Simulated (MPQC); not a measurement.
# PBE/pc-1 run of SiH2S (SMILES [SiH]S)

Aim: the energy difference between two shapes of SiH2S at PBE/pc-1, from 2 runs. 

The calculation is run with MPQC 2.3.1.

3 further runs of the same task are left out: 2 that didn't finish, 1 set aside as unsound or not needed.

## Step 1: The molecule

SiH2S has 4 atoms, charge 0, and is taken as a singlet. As SMILES, `[SiH]S`. The shape is that of a PBE0-D4/def2-TZVP optimisation.

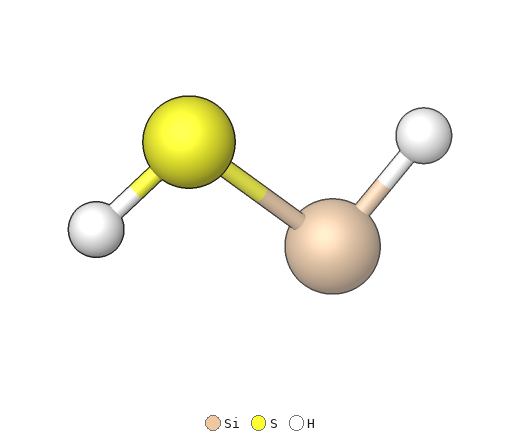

The structure, seen from a chosen angle (silicon light orange, sulfur yellow, hydrogen white).

## Step 2: A single-point energy at PBE/pc-1

run.in

```
% H2SSi
molecule<Molecule>: (
   symmetry = auto
   unit = angstrom
   { atoms geometry } = {
      Si [ -0.262800    -1.074400     0.161100 ]
      S  [ 0.190500     0.958800    -0.206600 ]
      H  [ 1.017500    -1.190800     0.981400 ]
      H  [ -0.889700     1.246000    -0.956200 ]
   }
)
basis<GaussianBasisSet>: (
   name = "pc-1"
   molecule = $:molecule
   puream = yes
)
mpqc: (
   checkpoint = no
   savestate = no
   restart = no
   do_energy = yes
   do_gradient = no
   optimize = no
   mole<CLKS>: (
      molecule = $:molecule
      basis = $:basis
      total_charge = 0
      memory = 1000000000
      print_evals = yes
      print_npa = yes
      maxiter = 100
      functional<StdDenFunctional>: ( name = "PBE" )
      integrator<RadialAngularIntegrator>: ( grid = fine )
      guess_wavefunction<CLHF>: (
         molecule = $:molecule
         total_charge = 0
         memory = 1000000000
         value_accuracy = 1e-3
         basis<GaussianBasisSet>: (
            name = "STO-3G"
            molecule = $:molecule
         )
      )
   )
)
```

Started as:

```bash
$ mpqc run.in > run.out
```

What it wrote:

```text
MPQC: Massively Parallel Quantum Chemistry
[...]
      CLSCF::init: total charge = 0
[...]
      nbasis = 20
[...]
      iter     1 energy = -678.8188699706 delta = 5.55916e-01
[...]
  Integrated electron density error = 0.000292099819
  iter     1 energy = -687.8973587851 delta = 2.32316e-01
  Integrated electron density error = 0.000004824108
  iter     2 energy = -688.4606668085 delta = 8.57306e-02
[...]
  Integrated electron density error = -0.000000327548
  iter     9 energy = -688.5447044187 delta = 3.72210e-05
  Integrated electron density error = -0.000000327356
  iter    10 energy = -688.5447044259 delta = 9.81309e-06
  Integrated electron density error = -0.000000327375
  iter    11 energy = -688.5447044277 delta = 2.83400e-06
  Integrated electron density error = -0.000000327376
  iter    12 energy = -688.5447044279 delta = 1.78365e-06
[...]
  LUMO is    17   A =  -0.122376
  total scf energy = -688.5447044279
Value of the MolecularEnergy: -688.5447044279
[...]
        symmetry = c1
[...]
```

It took 6.3 s on 1 thread of AMD EPYC 7B13 (Zen 3), shared host; peak memory 0.094 GiB.

## Step 3: The distorted shape, same level

run.in

```
% emacs should use -*- KeyVal -*- mode
molecule<Molecule>: (
    symmetry = auto
    unit = angstrom
    { atoms geometry } = {
        Si [ -0.145195      -1.062272       0.241358 ]
        S  [ 0.172644       0.944868      -0.108969 ]
        H  [ 1.088396      -1.225580       1.009100 ]
        H  [ -0.924971       1.298643      -1.040242 ]
    }
)
basis<GaussianBasisSet>: (
    name = "pc-1"
    molecule = $:molecule
    puream = yes
)
mpqc: (
    checkpoint = no
    savestate = no
    restart = no
    do_energy = yes
    do_gradient = no
    optimize = no
    mole<CLKS>: (
        molecule = $:molecule
        basis = $:basis
        total_charge = 0
        memory = 1000000000
        print_evals = yes
        print_npa = yes
        maxiter = 100
        functional<StdDenFunctional>: ( name = "PBE" )
        integrator<RadialAngularIntegrator>: ( grid = fine )
        guess_wavefunction<CLHF>: (
            molecule = $:molecule
            total_charge = 0
            memory = 1000000000
            value_accuracy = 1e-3
            basis<GaussianBasisSet>: (
                name = "STO-3G"
                molecule = $:molecule
            )
        )
    )
)
```

Started as:

```bash
$ mpqc -o run.out run.in
```

What it wrote:

```text
MPQC: Massively Parallel Quantum Chemistry
[...]
      CLSCF::init: total charge = 0
[...]
      nbasis = 20
[...]
      iter     1 energy = -679.3031800230 delta = 5.53348e-01
[...]
  Integrated electron density error = 0.000329189297
  iter     1 energy = -688.1765407146 delta = 2.29244e-01
  Integrated electron density error = -0.000057213342
  iter     2 energy = -688.3952591288 delta = 6.88795e-02
[...]
  Integrated electron density error = 0.000000251813
  iter     9 energy = -688.5349638873 delta = 1.81775e-05
  Integrated electron density error = 0.000000252099
  iter    10 energy = -688.5349639008 delta = 1.51261e-05
  Integrated electron density error = 0.000000252162
  iter    11 energy = -688.5349639086 delta = 6.98003e-06
  Integrated electron density error = 0.000000252175
  iter    12 energy = -688.5349639088 delta = 1.47784e-06
[...]
  LUMO is    17   A =  -0.118270
  total scf energy = -688.5349639088
Value of the MolecularEnergy: -688.5349639088
[...]
        symmetry = c1
[...]
```

It took 6 s on 1 thread of AMD EPYC 7B13 (Zen 3), shared host; peak memory 0.094 GiB.

## Step 4: What came out

Level: PBE/pc-1.

| quantity | value |
| --- | --- |
| first shape: total energy | -688.54470 Eh |
| first shape: HOMO energy | -5.82 eV |
| first shape: LUMO energy | -3.33 eV |
| first shape: HOMO–LUMO gap | 2.49 eV |
| distorted shape: total energy | -688.53496 Eh |
| distorted shape: HOMO energy | -5.54 eV |
| distorted shape: LUMO energy | -3.22 eV |
| distorted shape: HOMO–LUMO gap | 2.33 eV |
| energy change with the atoms displaced | 0.265 eV |

In words: With the atoms displaced the energy rises by 0.27 eV (6.1 kcal/mol). The first shape isn't relaxed at this level, so the change isn't measured from a minimum.
